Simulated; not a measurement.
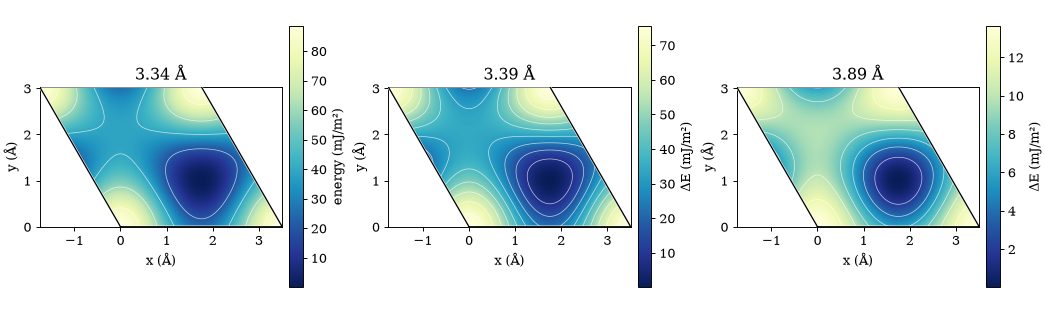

Three maps of one series, each from its own lowest grid point and on its own colour scale; the layer distance changes from map to map. A bilayer with Te₂Pd on HfS₂ (1H type), the upper one turned by 180 degrees about the normal (6 atoms in the cell). 
- The upper layer of a bilayer is slid over the lower one; relaxed at each slide: nothing; the origin of the map has Te6 above S2.
- Places are given modulo a cell vector. The map is drawn in real space over the plane of the slide.
- The grid has 6 × 6 points.
- All energies are given in mJ/m² relative to the lowest grid point.
- At a held distance the lowest stacking need not be the one that binds best once the distance relaxes.
- Computed with an electronic-structure code, DFT PBE+D3(BJ), scalar-relativistic, plane waves, PAW. Settings: cutoff 420 eV, k-mesh 12×12×1, gaussian smearing 0.1 eV, no spin polarisation.

The picture shows a smooth colour map with a few white contour lines, the outline of one cell of the plane. Between grid points the surface is interpolated.

The span runs from the lowest to the highest grid point; passes are read from the interpolated surfaces.

| layer distance | lowest grid point | span (mJ/m²) | easiest pass (mJ/m²) |
| --- | --- | --- | --- |
| 3.34 Å | Te above Hf of a deeper plane, the Pd behind them above S | 88 | 39 |
| 3.39 Å | Te above Hf of a deeper plane, the Pd behind them above S | 76 | 34 |
| 3.89 Å | Te above Hf of a deeper plane, the Pd behind them above S | 14 | 9.6 |

**One more map of the series was computed, for the layer distance 3.94 Å. What do you expect for it?**

A straight line of ln(span) against the layer distance through the 3 maps has the slope −3.4 per Å (a decay length of 0.29 Å) and gives 11.5 mJ/m² at 3.94 Å. The computed span is 11.2 mJ/m², below the fit by 2 %. The lowest grid point is Te above Hf of a deeper plane, the Pd behind them above S, as for 3.34 Å, 3.39 Å and 3.89 Å. The easiest pass out of the lowest well is about 8.3 mJ/m².

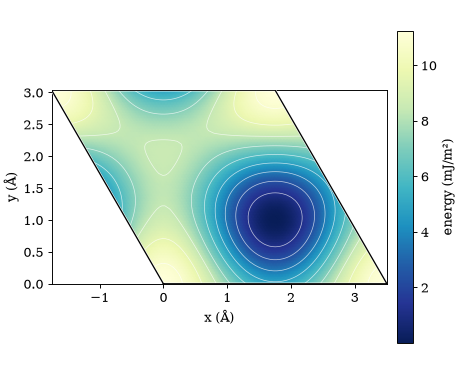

The map for 3.94 Å.

PAW datasets: the set soft_1.

Cost: 4 timed runs behind this (inputs of 6 atoms) took 14 to 29 min of wall time each, on 1 to 2 threads of various AMD EPYC and Arm Neoverse processors. Launch command of the longest: `dft run input.yaml --threads 1 --pin off --max-ram 3072MiB --backend cpu --events-out ev --progress --plain --runs-dir out`. The hosts were shared, so the times are rough. The program was a development build.
